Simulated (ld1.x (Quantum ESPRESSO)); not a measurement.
# Pseudopotential generation for Sc: PAW, PBE

Do these settings give a usable potential? It is generated, then checked for transferability, scattering, ghosts and hardness.

The numbers are computed with ld1.x (Quantum ESPRESSO) 7.5 (PBE, scalar-relativistic, spin-unpolarised reference atom).

**1. Starting point**

Typed settings, in words:

```
element                 : scandium (Sc, Z = 21)
type                    : PAW
frozen core             : [Ne]
valence charge          : 11
reference configuration : 3s2 3p6 3d1 4s1 4p1
partial waves           : 3s (bound): rcut 1.60, rcutus 2.15 bohr; 4s (bound): rcut 1.60, rcutus 2.15 bohr; 3p (bound): rcut 1.90, rcutus 2.20 bohr; 4p (bound): rcut 1.90, rcutus 2.20 bohr; 3d (bound): rcut 1.85, rcutus 2.15 bohr; 3d channel at 4.5 Ry: rcut 1.85, rcutus 2.15 bohr
local potential         : all-electron potential smoothed inside 1.80 bohr (lloc = -1)
core correction         : not asked for
augmentation charge     : PSQ, inside the norm-conserving radii
```

An earlier all-electron run gives the scale for the radii.

All-electron outer shells of the reference configuration (PBE, scalar-relativistic, ld1.x):

```tsv
shell	level (eV)	outermost node (bohr)	outermost maximum (bohr)
2s	-475.60	0.10	0.28
2p	-389.54	–	0.23
3s	-56.33	0.42	0.92
3p	-34.91	0.39	0.97
4s	-4.87	1.32	3.06
3d	-4.37	–	1.10
4p	-2.03	1.49	3.98
```

**2. The generation run**

Sc.in reads:

```
 &input
   title='Sc', zed=21., rel=1, dft='PBE', iswitch=3,
   config='[Ar] 3d1 4s1 4p1',
   nld=3, rlderiv=2.40, eminld=-6.0, emaxld=5.0, deld=0.02
 /
 &inputp
   pseudotype=3, lpaw=.true., tm=.true., lloc=-1, rcloc=1.80,
   nlcc=.false.,
   which_augfun='PSQ', rmatch_augfun_nc=.true.,
   file_pseudopw='Sc.UPF', file_wfcaegen='ae.wfc', file_wfcncgen='nc.wfc', file_beta='beta', file_chi='chi', file_wfcusgen='us.wfc'
 /
6
3S  1  0   2.00   0.00  1.60  2.15  0.0
4S  2  0   1.00   0.00  1.60  2.15  0.0
3P  2  1   6.00   0.00  1.90  2.20  0.0
4P  3  1   1.00   0.00  1.90  2.20  0.0
3D  3  2   1.00   0.00  1.85  2.15  0.0
3D  3  2   0.00   4.50  1.85  2.15  0.0
 &test
   configts(1)='3s2 3p6 3d1 4s1 4p1'
 /
```

Run with:

```console
$ ld1.x < Sc.in > Sc.out
```

The output, Sc.out (without the banner and most projector matrices):

```text
     Program LD1 v.7.5
     --------------------------- All-electron run ----------------------------

     Sc
     scalar relativistic calculation

     atomic number is 21.00
     dft =PBE   lsd =0 sic =0 latt =0  beta=0.20 tr2=1.0E-14
     Exchange-correlation= PBE
                           (   1   4   3   4   0   0   0)
     mesh =1173 r(mesh) = 100.03074 a.u. xmin = -7.00 dx = 0.01250
     1 Ry =  13.60569312 eV, c = 137.03599908

     n l     nl                  e(Ry)          e(Ha)          e(eV)
     1 0     1S 1( 2.00)      -323.2901      -161.6451     -4398.5859
     2 0     2S 1( 2.00)       -34.9561       -17.4781      -475.6026
     2 1     2P 1( 6.00)       -28.6303       -14.3152      -389.5352
     3 0     3S 1( 2.00)        -4.1399        -2.0700       -56.3269
     3 1     3P 1( 6.00)        -2.5656        -1.2828       -34.9064
     3 2     3D 1( 1.00)        -0.3209        -0.1604        -4.3655
     4 0     4S 1( 1.00)        -0.3582        -0.1791        -4.8730
     4 1     4P 1( 1.00)        -0.1494        -0.0747        -2.0321

     final scf error:  2.1E-15 reached in  26 iterations

     Etot =   -1527.910635 Ry,    -763.955318 Ha,  -20788.283225 eV

     Ekin =    1539.518945 Ry,     769.759473 Ha,   20946.222326 eV
     Encl =   -3627.770966 Ry,   -1813.885483 Ha,  -49358.338481 eV
     Eh   =     638.017106 Ry,     319.008553 Ha,    8680.664951 eV
     Exc  =     -77.675721 Ry,     -38.837860 Ha,   -1056.832022 eV

     normalization and overlap integrals

     s(1S/1S) =  1.000000  <r> =   0.0730  <r2> =    0.0072  r(max) =   0.0476
     s(2S/2S) =  1.000000  <r> =   0.3435  <r2> =    0.1396  r(max) =   0.2845
     s(2P/2P) =  1.000000  <r> =   0.3077  <r2> =    0.1170  r(max) =   0.2329
     s(3S/3S) =  1.000000  <r> =   1.0746  <r2> =    1.3321  r(max) =   0.9213
     s(3P/3P) =  1.000000  <r> =   1.1673  <r2> =    1.6059  r(max) =   0.9685
     s(3D/3D) =  1.000000  <r> =   1.7921  <r2> =    4.3561  r(max) =   1.0974
     s(4S/4S) =  1.000000  <r> =   3.6494  <r2> =   15.2902  r(max) =   3.0587
     s(4P/4P) =  1.000000  <r> =   4.8523  <r2> =   27.4111  r(max) =   3.9768

     ------------------------ End of All-electron run ------------------------

     --------------------- Generating PAW atomic setup --------------------

      Generating local potential from pseudized AE potential:
      Matching radius rcloc =   1.8000

      Local pseudo, rcloc= 1.787 Estimated cut-off energy=     7.69 Ry

      Computing core charge for PAW:

       r > 0.56 : true rho core
       r < 0.56 : rho core = a sin(br)/r    a=  18.87  b=   4.78

      Integrated core pseudo-charge :   2.89
      Wfc-us  3S rcutus= 2.129  Estimated cut-off energy=    12.46 Ry
      Wfc-us  4S rcutus= 2.129  Estimated cut-off energy=    25.79 Ry
      Wfc-us  3P rcutus= 2.183  Estimated cut-off energy=    18.05 Ry
      Wfc-us  4P rcutus= 2.183  Estimated cut-off energy=    34.28 Ry
      Wfc-us  3D rcutus= 2.129  Estimated cut-off energy=    25.39 Ry
      Wfc-us  3D rcutus= 2.129  Estimated cut-off energy=    26.33 Ry

     Required augmentation: PSQ   radius:    2.200000

     Q pseudized with Bessel functions
     Expected ecutrho=     127.6975 due to l1=  2   l2=  2

     Estimated PAW energy = -156.422130 Ryd

     The PAW screened D coefficients
    -0.04195     2.01449     0.00000     0.00000     0.00000     0.00000
     2.01449     1.29869     0.00000     0.00000     0.00000     0.00000
     0.00000     0.00000    -1.69175     0.17707     0.00000     0.00000
     0.00000     0.00000     0.17707    -0.17656     0.00000     0.00000
     0.00000     0.00000     0.00000     0.00000    -0.59245     0.17222
     0.00000     0.00000     0.00000     0.00000     0.17222     0.72017

     The PAW descreened D coefficients (US)
     1.23003    -0.27784     0.00000     0.00000     0.00000     0.00000
    -0.27784    -1.52517     0.00000     0.00000     0.00000     0.00000
     0.00000     0.00000     2.14896    -0.41714     0.00000     0.00000
     0.00000     0.00000    -0.41714    -1.70074     0.00000     0.00000
     0.00000     0.00000     0.00000     0.00000     1.56291     1.96850
     0.00000     0.00000     0.00000     0.00000     1.96850     1.83391

     ------------------- End of pseudopotential generation -------------------

     [... the all-electron block is printed once more ...]


     Computing logarithmic derivative in   2.39707
     Computing logarithmic derivative in   2.39707
     Computing the partial wave expansion
     R is outside the sphere for l=    0 j= 0.00
     R is outside the sphere for l=    0 j= 0.00
     R is outside the sphere for l=    1 j= 0.00
     R is outside the sphere for l=    1 j= 0.00
     R is outside the sphere for l=    2 j= 0.00
     R is outside the sphere for l=    2 j= 0.00

     ---------------------- Testing the pseudopotential ----------------------

     Sc
     scalar relativistic calculation

     atomic number is 21.00   valence charge is 11.00
     dft = SLA  PW   PBX  PBC   lsd =0 sic =0 latt =0  beta=0.20 tr2=1.0E-14
     mesh =1173 r(mesh) = 100.03074 xmin = -7.00 dx = 0.01250

     n l     nl             e AE (Ry)        e PS (Ry)    De AE-PS (Ry)
     1 0     3S   1( 2.00)       -4.13995       -4.13993       -0.00002
     2 1     3P   1( 6.00)       -2.56557       -2.56555       -0.00002
     3 2     3D   1( 1.00)       -0.32086       -0.32084       -0.00001
     2 0     4S   1( 1.00)       -0.35816       -0.35816       -0.00000
     3 1     4P   1( 1.00)       -0.14936       -0.14936       -0.00000

     eps = 1.4E-17  iter =  6

     Etot =   -1527.910635 Ry,    -763.955318 Ha,  -20788.283225 eV
     Etotps =  -156.422126 Ry,     -78.211063 Ha,   -2128.231438 eV

     Ekin =     111.181195 Ry,      55.590598 Ha,    1512.697224 eV
     Encl =    -262.113561 Ry,    -131.056781 Ha,   -3566.236676 eV
     Ehrt =      72.186005 Ry,      36.093002 Ha,     982.140630 eV
     Ecxc =     -77.675765 Ry,     -38.837882 Ha,   -1056.832616 eV

     ---------------------- End of pseudopotential test ----------------------
```

Wall time 3.2 s (1 thread of Intel Xeon Platinum 8488C, shared host). This counts the later configuration tests of the new file too.

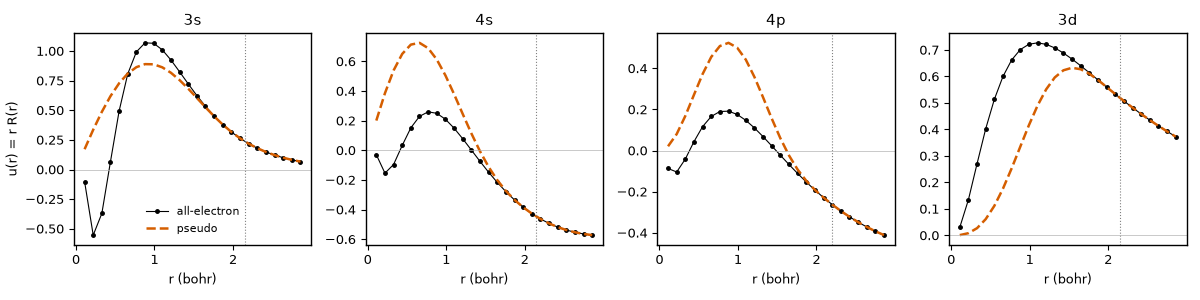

Bound waves of the atom and their pseudo partners (3s, 4s, 4p, 3d), with the matching radii dotted. The curves join 26 sampled radii, too few to resolve the innermost nodes.

**3. Configuration tests**

Sc.test.in reads:

```
 &input
   title='Sc', zed=21., rel=1, dft='PBE', iswitch=2,
   config='[Ar] 3d1 4s1 4p1'
 /
 &test
   file_pseudo='Sc.UPF', nconf=8,
   configts(1)='3s2 3p6 3d1 4s1 4p1',
   configts(2)='3s2 3p6 3d1 4s2 4p0',
   configts(3)='3s2 3p6 3d1 4s1 4p0',
   configts(4)='3s2 3p6 3d1 4s0 4p0',
   configts(5)='3s2 3p5 3d1 4s2 4p0',
   configts(6)='3s2 3p6 3d0 4s0 4p0',
   configts(7)='3s2 3p6 3d1 4s1.5 4p0',
   configts(8)='3s2 3p6 3d2 4s0 4p0'
 /
```

Run with:

```console
$ ld1.x < Sc.test.in > Sc.test.out
```

Sc.test.out, the pseudopotential blocks, each with the warnings that came before it:

```text
     ---------------------- Testing the pseudopotential ----------------------

     Sc
     scalar relativistic calculation

     atomic number is 21.00   valence charge is 11.00
     dft =SLA  PW   PBX  PBC   lsd =0 sic =0 latt =0  beta=0.20 tr2=1.0E-14
     mesh =1173 r(mesh) = 100.03074 xmin = -7.00 dx = 0.01250

     n l     nl             e AE (Ry)        e PS (Ry)    De AE-PS (Ry)
     1 0     3S   1( 2.00)       -4.13995       -4.13993       -0.00002
     2 1     3P   1( 6.00)       -2.56557       -2.56555       -0.00002
     3 2     3D   1( 1.00)       -0.32086       -0.32084       -0.00001
     2 0     4S   1( 1.00)       -0.35816       -0.35816       -0.00000
     3 1     4P   1( 1.00)       -0.14936       -0.14936       -0.00000

     eps = 1.5E-17  iter =  6

     Etot =   -1527.910635 Ry,    -763.955318 Ha,  -20788.283225 eV
     Etotps =  -156.422126 Ry,     -78.211063 Ha,   -2128.231438 eV

     Ekin =     111.181195 Ry,      55.590598 Ha,    1512.697224 eV
     Encl =    -262.113561 Ry,    -131.056781 Ha,   -3566.236676 eV
     Ehrt =      72.186005 Ry,      36.093002 Ha,     982.140630 eV
     Ecxc =     -77.675765 Ry,     -38.837882 Ha,   -1056.832616 eV

     ---------------------- End of pseudopotential test ----------------------

     ---------------------- Testing the pseudopotential ----------------------

     Sc
     [...]
     n l     nl             e AE (Ry)        e PS (Ry)    De AE-PS (Ry)
     1 0     3S   1( 2.00)       -4.04529       -4.04485       -0.00044
     2 1     3P   1( 6.00)       -2.47136       -2.47095       -0.00041
     3 2     3D   1( 1.00)       -0.23765       -0.23726       -0.00038
     2 0     4S   1( 2.00)       -0.30744       -0.30745        0.00001
     3 1     4P   1( 0.00)       -0.10784       -0.10783       -0.00001

     eps = 4.3E-15  iter = 13

     Etot =   -1528.114898 Ry,    -764.057449 Ha,  -20791.062353 eV
     Etotps =  -156.626451 Ry,     -78.313225 Ha,   -2131.011424 eV
     dEtot_ae =      -0.204262 Ry
     dEtot_ps =      -0.204325 Ry,   Delta E=       0.000063 Ry

     [...]
     ---------------------- End of pseudopotential test ----------------------

     ---------------------- Testing the pseudopotential ----------------------

     Sc
     [...]
     n l     nl             e AE (Ry)        e PS (Ry)    De AE-PS (Ry)
     1 0     3S   1( 2.00)       -4.55962       -4.55900       -0.00062
     2 1     3P   1( 6.00)       -2.98553       -2.98497       -0.00057
     3 2     3D   1( 1.00)       -0.73259       -0.73204       -0.00055
     2 0     4S   1( 1.00)       -0.71496       -0.71494       -0.00002
     3 1     4P   1( 0.00)       -0.46454       -0.46439       -0.00015

     eps = 8.0E-15  iter =  9

     Etot =   -1527.608007 Ry,    -763.804003 Ha,  -20784.165754 eV
     Etotps =  -156.119531 Ry,     -78.059766 Ha,   -2124.114436 eV
     dEtot_ae =       0.302629 Ry
     dEtot_ps =       0.302594 Ry,   Delta E=       0.000034 Ry

     [...]
     ---------------------- End of pseudopotential test ----------------------

     ---------------------- Testing the pseudopotential ----------------------

     Sc
     [...]
     n l     nl             e AE (Ry)        e PS (Ry)    De AE-PS (Ry)
     1 0     3S   1( 2.00)       -5.17445       -5.17280       -0.00165
     2 1     3P   1( 6.00)       -3.59787       -3.59638       -0.00149
     3 2     3D   1( 1.00)       -1.31651       -1.31514       -0.00137
     2 0     4S   1( 0.00)       -1.16788       -1.16764       -0.00024
     3 1     4P   1( 0.00)       -0.86361       -0.86484        0.00122

     eps = 9.1E-15  iter = 11

     Etot =   -1526.669560 Ry,    -763.334780 Ha,  -20771.397535 eV
     Etotps =  -155.181136 Ry,     -77.590568 Ha,   -2111.346920 eV
     dEtot_ae =       1.241075 Ry
     dEtot_ps =       1.240989 Ry,   Delta E=       0.000086 Ry

     [...]
     ---------------------- End of pseudopotential test ----------------------

     BEWARE! Errors in PS-KS equations
     Warning: n=1, l=0 expected 0 nodes, found 1
     Warning: n=2, l=0 expected 1 nodes, found 2
     Warning: n=2, l=1 expected 0 nodes, found 1
     ---------------------- Testing the pseudopotential ----------------------

     Sc
     [...]
     n l     nl             e AE (Ry)        e PS (Ry)    De AE-PS (Ry)
     1 0     3S   1( 2.00)       -5.07379       -5.07379        0.00000
     2 1     3P   1( 5.00)       -3.47299       -3.47299        0.00000
     3 2     3D   1( 1.00)       -1.12452       -1.19549        0.07097  !
     2 0     4S   1( 2.00)       -0.84732       -0.80792       -0.03940  !
     3 1     4P   1( 0.00)       -0.55672       -0.69746        0.14074  !

     eps = 5.0E-28  iter =  6

     Etot =   -1525.161927 Ry,    -762.580964 Ha,  -20750.885145 eV
     Etotps =   -93.235323 Ry,     -46.617661 Ha,   -1268.531191 eV
     dEtot_ae =       2.748708 Ry
     dEtot_ps =      63.186803 Ry,   Delta E=     -60.438095 Ry

     [...]
     ---------------------- End of pseudopotential test ----------------------

     BEWARE! Errors in PS-KS equations
     ---------------------- Testing the pseudopotential ----------------------

     Sc
     [...]
     n l     nl             e AE (Ry)        e PS (Ry)    De AE-PS (Ry)
     1 0     3S   1( 2.00)       -6.35247       -6.35247        0.00000
     2 1     3P   1( 6.00)       -4.74819       -4.74819        0.00000
     3 2     3D   1( 0.00)       -2.37412       -2.37412        0.00000
     2 0     4S   1( 0.00)       -1.83203       -1.83203        0.00000
     3 1     4P   1( 0.00)       -1.44936       -1.60830        0.15894  !

     eps = 1.1E-29  iter =  3

     Etot =   -1524.841626 Ry,    -762.420813 Ha,  -20746.527220 eV
     Etotps =  -104.105575 Ry,     -52.052788 Ha,   -1416.428508 eV
     dEtot_ae =       3.069010 Ry
     dEtot_ps =      52.316550 Ry,   Delta E=     -49.247541 Ry

     [...]
     ---------------------- End of pseudopotential test ----------------------

     ---------------------- Testing the pseudopotential ----------------------

     Sc
     [...]
     n l     nl             e AE (Ry)        e PS (Ry)    De AE-PS (Ry)
     1 0     3S   1( 2.00)       -4.28876       -4.28827       -0.00048
     2 1     3P   1( 6.00)       -2.71495       -2.71450       -0.00045
     3 2     3D   1( 1.00)       -0.47295       -0.47252       -0.00043
     2 0     4S   1( 1.50)       -0.50481       -0.50481       -0.00000
     3 1     4P   1( 0.00)       -0.27901       -0.27889       -0.00012

     eps = 6.4E-15  iter = 11

     Etot =   -1527.912469 Ry,    -763.956235 Ha,  -20788.308178 eV
     Etotps =  -156.424004 Ry,     -78.212002 Ha,   -2128.256997 eV
     dEtot_ae =      -0.001834 Ry
     dEtot_ps =      -0.001879 Ry,   Delta E=       0.000045 Ry

     [...]
     ---------------------- End of pseudopotential test ----------------------

     ---------------------- Testing the pseudopotential ----------------------

     Sc
     [...]
     n l     nl             e AE (Ry)        e PS (Ry)    De AE-PS (Ry)
     1 0     3S   1( 2.00)       -4.25393       -4.25605        0.00212
     2 1     3P   1( 6.00)       -2.69478       -2.69678        0.00201
     3 2     3D   1( 2.00)       -0.51085       -0.51223        0.00138
     2 0     4S   1( 0.00)       -0.61797       -0.61801        0.00004
     3 1     4P   1( 0.00)       -0.39320       -0.39380        0.00060

     eps = 6.6E-15  iter = 14

     Etot =   -1527.557947 Ry,    -763.778973 Ha,  -20783.484654 eV
     Etotps =  -156.069863 Ry,     -78.034932 Ha,   -2123.438663 eV
     dEtot_ae =       0.352688 Ry
     dEtot_ps =       0.352262 Ry,   Delta E=       0.000426 Ry

     [...]
     ---------------------- End of pseudopotential test ----------------------
```

2 tests gave no usable energy difference (3s2 3p5 3d1 4s2 4p0; 3s2 3p6 3d0 4s0 4p0).

Energies count from the reference configuration 3s2 3p6 3d1 4s1 4p1; the error is all-electron less pseudo.

| valence configuration | charge | ΔE all-electron (eV) | error AE − PS (meV) |
| --- | --- | --- | --- |
| 3s2 3p6 3d1 4s2 4p0 | 0 | -2.779 | +0.9 |
| 3s2 3p6 3d1 4s1 4p0 | +1 | 4.117 | +0.5 |
| 3s2 3p6 3d1 4s0 4p0 | +2 | 16.886 | +1.2 |
| 3s2 3p6 3d1 4s1.5 4p0 | +0.5 | -0.025 | +0.6 |
| 3s2 3p6 3d2 4s0 4p0 | +1 | 4.799 | +5.8 |

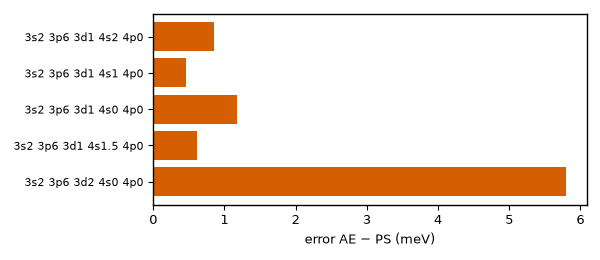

Error of the potential in each test configuration.

**4. Scattering by logarithmic derivatives**

Taken from the files of the generation run. The phase is arctan(r·u′/u) with u = r·R, unwrapped, with energies in Ry. A pole is an energy at which the radial function vanishes at the test radius. The pseudo phase is shifted by a multiple of π to meet the all-electron one at the reference energy. Levels narrower than the energy grid can be missing from the poles. Left out: s, p, where the overlap operator is not positive , so their phases aren't trusted. The last column is the largest difference on the grid between −1 and +1 Ry.

```tsv
channel	radius (bohr)	reference (Ry)	poles AE	poles PS	window around the reference with phases within 0.05 rad (Ry)	largest difference near zero (rad)
d	2.40	-0.32	0.17	0.17	below 2.5	0.005
```

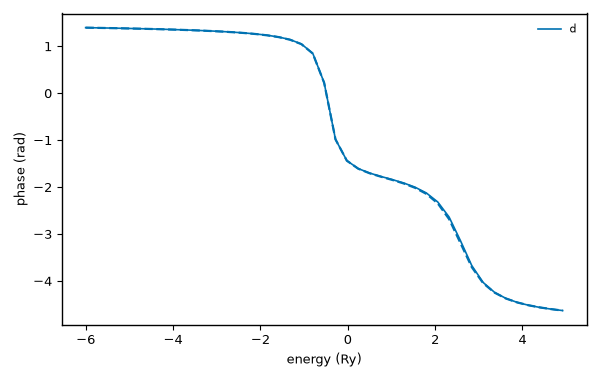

Phases by channel: all-electron solid, pseudo dashed.

**5. Cutoff and ghost test in a Bessel basis**

A separate test, outside the generator: the pseudo-atom's Hamiltonian at the reference potential is diagonalised in spherical Bessel functions j_l(qr) that vanish at 20 bohr, with q² up to the cutoff.

No cutoffs are read. The overlap operator is not positive in s, p (lowest eigenvalue -0.299), so the test is not defined there. The ghost test is not conclusive.

**6. Summary of results**

```
                                                quantity                                                 value
                                                 cutoffs                                        not determined
                                            bound ghosts                                        not determined
                            largest test error (AE − PS)  +5.8 meV, for 3s2 3p6 3d2 4s0 4p0 (2 tests unsolved)
largest phase difference near zero energy, channels read                                             0.005 rad
         lowest eigenvalue of the overlap (Bessel basis)                                            -0.299 (p)
               density cutoff estimated by the generator                                                128 Ry
```

The overlap operator is not positive definite in s, p, so a plane-wave run would break down once the basis is large enough. The worst unpolarised test, 3s2 3p6 3d2 4s0 4p0, is off by 5.8 meV on 4.8 eV; by total energies transferability rates as good where solved. Of the tests 2 gave no usable energy difference, which is a warning in itself. No cutoffs are read. Ghosts could not be judged. Near zero energy the phases of the channels with partial waves that could be evaluated agree within 0.005 rad. These are tests on the free atom; a crystal test is still owed.
